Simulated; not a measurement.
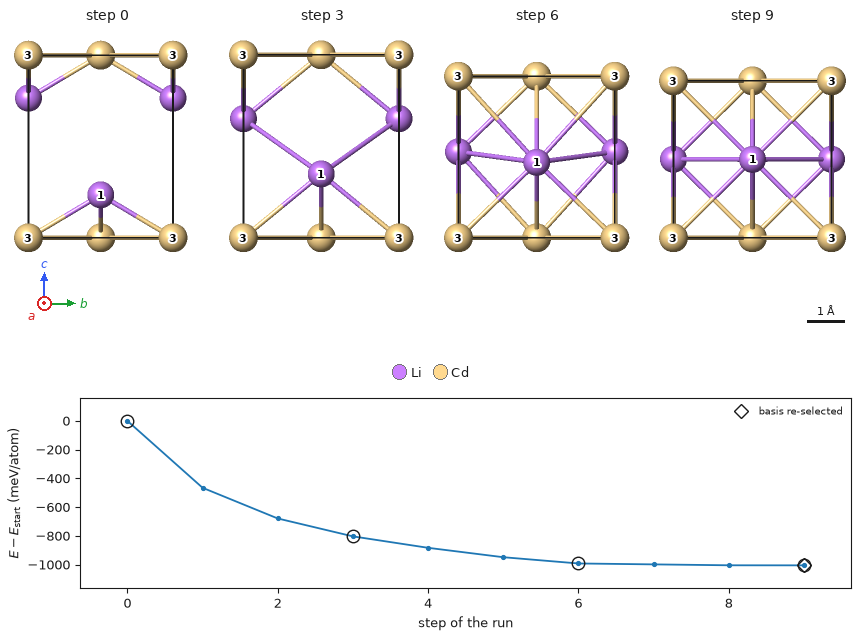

Frames of a relaxation of solid LiCd (built on the litharge_129 type) (coarse preliminary run), marked on the history of the run. A ball-and-stick model of the cell of the calculation, seen along the a axis.

Case: litharge type (P4/nmm, No. 129).

Method: DFT PBE, scalar-relativistic, plane waves, PAW. Set-up: plane-wave cutoff 420 eV; k-point mesh 4 × 4 × 4; occupations gaussian; smearing width 0.1 eV; no spin polarisation; cell and atoms relaxed; force threshold 0.04 eV/Å; at most 70 steps.

### Describe the path.

The largest moves relative to the cell, 1.12 Å, are those of Li atoms. Cd stays in place. Cell: a = b 3.912 → 4.277 Å (+9.3 %), c 4.943 → 4.248 Å (−14.0 %). Volume +2.7 %. Some distances before and after: Cd–Li 4.257 → 3.015 Å, Li–Li 3.809 → 3.024 Å, Cd–Li 2.275 → 3.013 Å, Cd–Cd 2.766 → 3.024 Å. Bond angles that change, for instance: Cd–Li–Cd 118.6° → 90.4°, Cd–Li–Cd 74.9° → 60.2°. The space group (tolerance 0.01 Å) goes from P4/nmm (No. 129) to P4/mmm (No. 123). The energy falls by 1005 meV per atom in 8 accepted moves (9 points after the start). Largest force component: 3.4 eV/Å at the start, 0.003 eV/Å at the end. Pressure: 22.89 GPa at the start and 0.13 GPa at the end. At 1 point the geometry stayed and the basis and grid were re-selected for the new cell (energy shift of 0.4 meV per atom at most each time). From step 0 to 3: Li atoms move most (0.56 Å), volume +16.0 %, energy −803 meV per atom. From step 3 to 6: Li atoms move most (0.52 Å), volume −10.7 %, energy −188 meV per atom. From step 6 to 9: Li atoms move most (0.14 Å), volume −0.8 %, energy −13.1 meV per atom.

Limits of the set-up: the k-point mesh is coarse for a cell with partly filled bands.

Cost: the PBE cell relaxation behind this (4 atoms in its input) took 27 s of wall time on one thread of Arm Neoverse V1, with a peak memory of 0.34 GiB. Command: `dft run input.yaml --threads 1 --pin off --max-ram 2560MiB --backend cpu --events-out ev --progress --plain --runs-dir out`. The host was shared, and the program was a development build.
